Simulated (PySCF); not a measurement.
Geometry relaxation of C₂H₆OS₂Si

The run: geometry relaxation of C₂H₆OS₂Si, SMILES C1O[SiH2]SCS1. Method and program: PBE0-D3(BJ)/def2-SVP geometry optimisation, gas phase (PySCF 2.14.0).

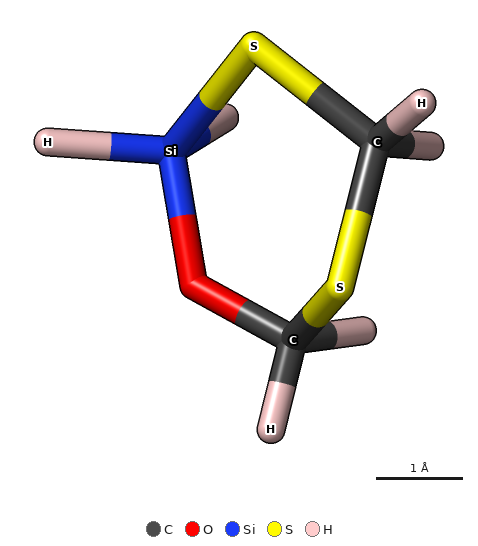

Fig. 1: The structure as given in the input (stick view, seen at a tilt). Bond lengths as drawn: C–H 1.07 to 1.10 Å, C–O 1.40 Å, C–S 1.79 to 1.84 Å, H–Si 1.43 to 1.44 Å, O–Si 1.62 Å and S–Si 2.21 Å.

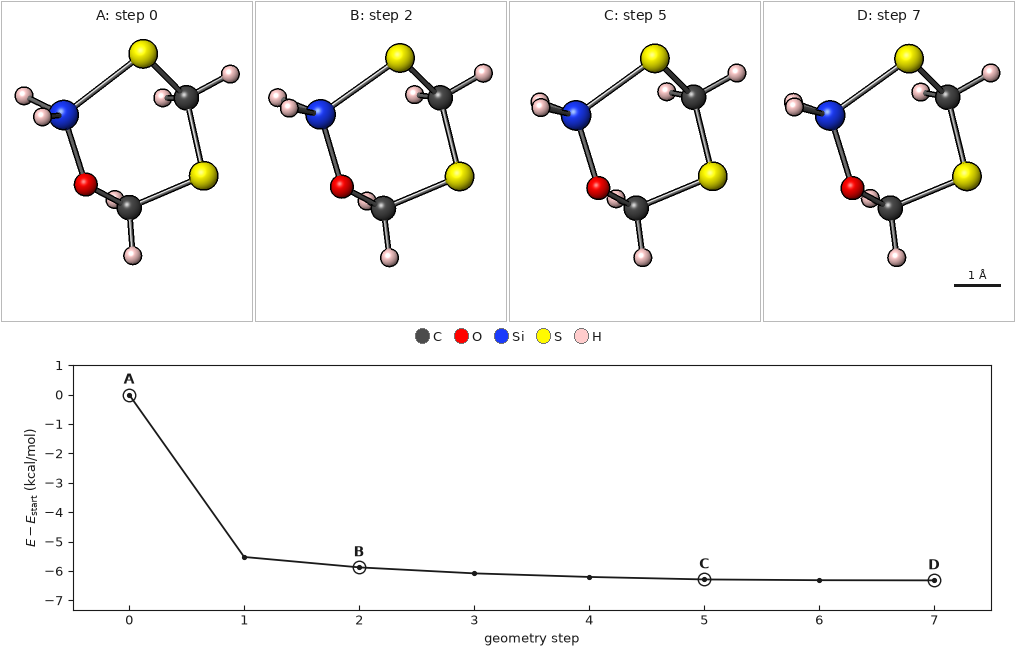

Fig. 2: Frames of the relaxation (ball-and-stick view, seen at an oblique angle) above the curves, on which the letters mark them (steps are counted from 0).

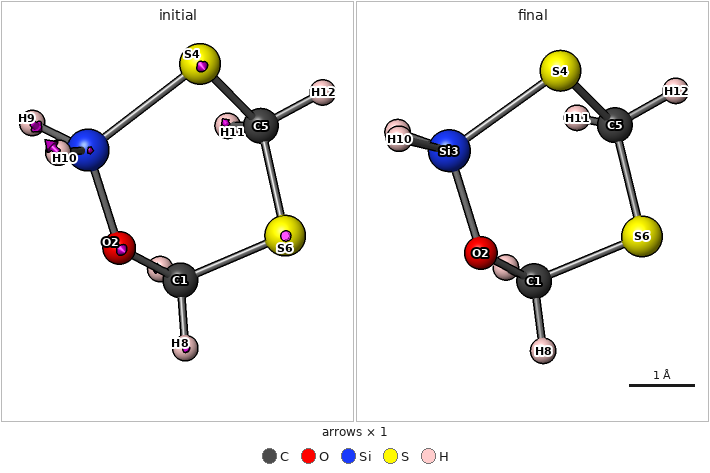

Fig. 3: Before (left) and after (right) the relaxation, at one scale (ball-and-stick view, seen at an oblique angle). The pink arrows give the displacements, at true length. The largest move after the best rigid fit is that of H10, 0.33 Å. By element the largest moves are H 0.33 Å, S 0.22 Å, O 0.22 Å, Si 0.10 Å, C 0.04 Å. Among the contacts that change: Si3–S4 2.206 → 2.137 Å, Si3–H9 1.432 → 1.497 Å, O2–Si3 1.620 → 1.672 Å, Si3–H10 1.444 → 1.482 Å. Among the angles that change: C1–O2–Si3 129.7° → 121.0°, H9–Si3–H10 120.8° → 112.2°, O2–Si3–H10 102.0° → 108.7°. After 7 geometry steps the energy has fallen by 6.32 kcal/mol. Largest force component: 1.8 eV/Å at the start, 0.0061 eV/Å at the end. (Atoms are counted from 1 in the order of the input.)

The input and output of the run follow.

## Input
```
{"job": {"xc": "PBE0", "basis": "def2-SVP", "d3": "d3bj", "grid": 1, "shake": 0.01, "kind": "geom"}, "charge": 0, "multiplicity": 1}
C     -1.160220    -0.937940     0.293090
O     -1.386060     0.437960     0.164230
Si    -0.424540     1.590820    -0.443510
S      1.655250     1.211490     0.187720
C      1.547630    -0.625020     0.200810
S      0.279280    -1.327860     1.290260
H     -1.049150    -1.392570    -0.689390
H     -2.018440    -1.342810     0.807940
H     -0.410430     1.533880    -1.873890
H     -0.897240     2.769110     0.244640
H      1.388400    -0.990880    -0.792410
H      2.515220    -0.954470     0.601470
```

The first line tells a small driver script what to run in PySCF; the rest is the geometry in Å.

Command:
```bash
OMP_NUM_THREADS=1 python <driver script> task.json out
```

## Output
```
step   0  E = -1239.94131634  max force = 0.034544
step   1  E = -1239.95011609  max force = 0.004650
step   2  E = -1239.95068027  max force = 0.002405
step   3  E = -1239.95100516  max force = 0.002862
step   4  E = -1239.95119945  max force = 0.002233
step   5  E = -1239.95133490  max force = 0.001349
step   6  E = -1239.95137556  max force = 0.000584
step   7  E = -1239.95138516  max force = 0.000119
optimisation converged
```

## Trajectory as extended XYZ (Å, eV, eV/Å), 8 frames, from step=0 to step=7
```
12
Properties=species:S:1:pos:R:3:forces:R:3 step=0 energy=-33740.52180
C    -1.1602   -0.9379    0.2931    0.2741   1.0689   0.0046
O    -1.3861    0.4380    0.1642   -0.8475  -1.1913   0.4638
Si   -0.4245    1.5908   -0.4435    1.7763  -0.0631   0.9652
S     1.6553    1.2115    0.1877   -0.5687   0.1410  -0.0680
C     1.5476   -0.6250    0.2008   -0.1251   0.6520   1.1495
S     0.2793   -1.3279    1.2903    0.2972  -0.2488   0.2474
H    -1.0492   -1.3926   -0.6894   -0.0319  -0.3695  -0.4928
H    -2.0184   -1.3428    0.8079   -0.4835  -0.5355   0.2778
H    -0.4104    1.5339   -1.8739   -0.2244   0.2105  -1.2758
H    -0.8972    2.7691    0.2446   -0.1359   0.9685  -0.0722
H     1.3884   -0.9909   -0.7924    0.0655  -0.4923  -1.0266
H     2.5152   -0.9545    0.6015    0.0039  -0.1403  -0.1730
12
Properties=species:S:1:pos:R:3:forces:R:3 step=1 energy=-33740.76125
C    -1.1624   -0.9559    0.2586   -0.1137  -0.1869  -0.0660
O    -1.4039    0.4063    0.1769    0.0094   0.2391   0.0645
Si   -0.3720    1.5826   -0.4074    0.0446  -0.0762  -0.1208
S     1.5849    1.2272    0.4007   -0.0716   0.0491  -0.1072
C     1.5414   -0.6024    0.2646   -0.0437  -0.2122  -0.1827
S     0.2805   -1.4319    1.2591   -0.0223   0.0719  -0.0016
H    -1.0502   -1.4074   -0.7490    0.0104   0.0598   0.0729
H    -2.0219   -1.4381    0.7549    0.0661   0.0135  -0.0531
H    -0.4065    1.5633   -1.9067    0.0920  -0.1628   0.0753
H    -0.8276    2.9202    0.0323   -0.0555   0.0229   0.1499
H     1.4403   -0.9298   -0.7899    0.0717   0.1548   0.1615
H     2.5157   -0.9578    0.6268    0.0127   0.0269   0.0075
12
Properties=species:S:1:pos:R:3:forces:R:3 step=2 energy=-33740.77661
C    -1.1741   -0.9490    0.2590    0.0240  -0.0413  -0.0947
O    -1.4088    0.4166    0.1915   -0.0654   0.1062   0.1237
Si   -0.3678    1.5758   -0.4035   -0.0081   0.0254  -0.0597
S     1.5860    1.2281    0.3983    0.0072   0.0731  -0.0139
C     1.5426   -0.6012    0.2588   -0.0398  -0.0962  -0.0389
S     0.2750   -1.4302    1.2477    0.0263   0.0077   0.0058
H    -1.0627   -1.3854   -0.7525    0.0064   0.0054   0.0030
H    -2.0298   -1.4379    0.7503    0.0085   0.0067  -0.0053
H    -0.3840    1.5078   -1.8980    0.0487  -0.0814   0.0116
H    -0.8295    2.9144    0.0410   -0.0118  -0.0293   0.0367
H     1.4547   -0.9093   -0.7967    0.0155   0.0266   0.0122
H     2.5167   -0.9533    0.6250   -0.0115  -0.0029   0.0195
12
Properties=species:S:1:pos:R:3:forces:R:3 step=3 energy=-33740.78545
C    -1.1816   -0.9355    0.2570    0.0393   0.0321  -0.0499
O    -1.4147    0.4337    0.2234   -0.0889  -0.0264   0.1472
Si   -0.3652    1.5697   -0.3959    0.0128   0.0451  -0.0281
S     1.5872    1.2317    0.4043    0.0419   0.0193   0.0488
C     1.5416   -0.6009    0.2524    0.0042   0.0189   0.0538
S     0.2718   -1.4370    1.2302    0.0149  -0.0066  -0.0184
H    -1.0756   -1.3478   -0.7639    0.0126  -0.0105  -0.0272
H    -2.0330   -1.4343    0.7426   -0.0295  -0.0103   0.0053
H    -0.3592    1.4310   -1.8835    0.0017  -0.0019  -0.0300
H    -0.8314    2.9118    0.0347    0.0107  -0.0183  -0.0453
H     1.4666   -0.8903   -0.8064   -0.0177  -0.0395  -0.0618
H     2.5119   -0.9555    0.6260   -0.0019  -0.0018   0.0058
12
Properties=species:S:1:pos:R:3:forces:R:3 step=4 energy=-33740.79073
C    -1.1895   -0.9215    0.2564    0.0449   0.0493  -0.0320
O    -1.4198    0.4497    0.2643   -0.0743  -0.0630   0.1148
Si   -0.3618    1.5616   -0.3865    0.0430   0.0363   0.0013
S     1.5892    1.2334    0.4216    0.0118  -0.0152   0.0490
C     1.5421   -0.6006    0.2485    0.0186   0.0695   0.0470
S     0.2691   -1.4497    1.2087    0.0008  -0.0273   0.0012
H    -1.0881   -1.3038   -0.7767    0.0085  -0.0144  -0.0270
H    -2.0391   -1.4334    0.7318   -0.0224  -0.0102   0.0042
H    -0.3420    1.3593   -1.8671   -0.0219   0.0279  -0.0316
H    -0.8263    2.9134    0.0100    0.0139   0.0031  -0.0687
H     1.4749   -0.8727   -0.8155   -0.0198  -0.0474  -0.0549
H     2.5097   -0.9593    0.6252   -0.0030  -0.0085  -0.0034
12
Properties=species:S:1:pos:R:3:forces:R:3 step=5 energy=-33740.79442
C    -1.1954   -0.9040    0.2556    0.0151   0.0237   0.0090
O    -1.4219    0.4676    0.3189   -0.0322  -0.0611   0.0231
Si   -0.3570    1.5522   -0.3730    0.0513   0.0215   0.0309
S     1.5893    1.2320    0.4497   -0.0188  -0.0407   0.0179
C     1.5409   -0.6010    0.2459    0.0325   0.0694   0.0177
S     0.2655   -1.4703    1.1838   -0.0121  -0.0205   0.0072
H    -1.0969   -1.2469   -0.7925    0.0047  -0.0047  -0.0097
H    -2.0446   -1.4330    0.7134   -0.0112  -0.0040  -0.0026
H    -0.3310    1.2810   -1.8438   -0.0290   0.0341  -0.0153
H    -0.8146    2.9205   -0.0337    0.0100   0.0152  -0.0520
H     1.4781   -0.8539   -0.8245   -0.0123  -0.0266  -0.0163
H     2.5061   -0.9678    0.6211    0.0020  -0.0063  -0.0099
12
Properties=species:S:1:pos:R:3:forces:R:3 step=6 energy=-33740.79553
C    -1.1948   -0.9034    0.2555    0.0054   0.0087  -0.0024
O    -1.4219    0.4678    0.3230   -0.0074  -0.0181   0.0096
Si   -0.3559    1.5532   -0.3699    0.0261  -0.0037   0.0113
S     1.5886    1.2287    0.4556   -0.0187  -0.0230   0.0030
C     1.5408   -0.6027    0.2475    0.0143   0.0301  -0.0052
S     0.2647   -1.4744    1.1835   -0.0098  -0.0088   0.0106
H    -1.0936   -1.2426   -0.7939    0.0019  -0.0011  -0.0008
H    -2.0456   -1.4344    0.7089   -0.0004   0.0011  -0.0038
H    -0.3366    1.2857   -1.8420   -0.0116   0.0162  -0.0030
H    -0.8084    2.9261   -0.0433    0.0031   0.0076  -0.0172
H     1.4746   -0.8561   -0.8234   -0.0034  -0.0058   0.0026
H     2.5064   -0.9714    0.6194    0.0003  -0.0032  -0.0047
12
Properties=species:S:1:pos:R:3:forces:R:3 step=7 energy=-33740.79579
C    -1.1940   -0.9028    0.2545   -0.0031  -0.0030  -0.0011
O    -1.4211    0.4682    0.3235    0.0029   0.0061   0.0010
Si   -0.3541    1.5544   -0.3681    0.0010  -0.0043  -0.0031
S     1.5883    1.2244    0.4585   -0.0038  -0.0030  -0.0010
C     1.5396   -0.6053    0.2488    0.0042  -0.0003  -0.0040
S     0.2625   -1.4765    1.1853   -0.0028   0.0003   0.0022
H    -1.0899   -1.2409   -0.7951    0.0012   0.0017   0.0009
H    -2.0465   -1.4340    0.7044   -0.0005   0.0002  -0.0033
H    -0.3404    1.2947   -1.8419    0.0007   0.0010   0.0020
H    -0.8023    2.9298   -0.0454    0.0002   0.0012   0.0038
H     1.4708   -0.8596   -0.8218   -0.0002   0.0011   0.0036
H     2.5056   -0.9758    0.6183    0.0002  -0.0010  -0.0010
```

## Summary

| quantity | value |
| --- | --- |
| outcome | converged |
| total energy | −1239.951385 hartree |
| dipole moment | 1.97 D |
| point group | C1 |
| hardware | 1 CPU thread, shared host |
| wall time | 69 s |
| peak memory | 0.49 GiB |

Hardware used: one thread of Arm Neoverse V1. The machine was shared with other jobs.
